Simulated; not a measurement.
# C on the Ta(110) surface

C atoms on one face of a Ta(110) slab of four planes, one for every four atoms of the outermost plane. The atoms were relaxed with PBE. Deeper planes are drawn paler.

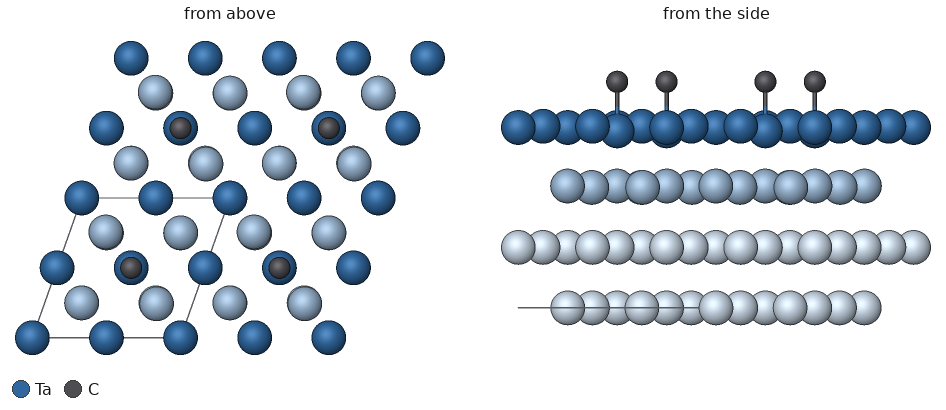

Each C sits on top of one atom, 1.78 Å above the outermost plane of Ta, with C–Ta distances of 1.90 Å. Whether another site would be lower in energy isn't told by this run.

The run (relaxation of atoms and DOS, PBE, Ta16C, 17 atoms, k-mesh 6×6×1, cutoff 420 eV) took 12 min on 4 threads of Arm Neoverse N1, shared host.
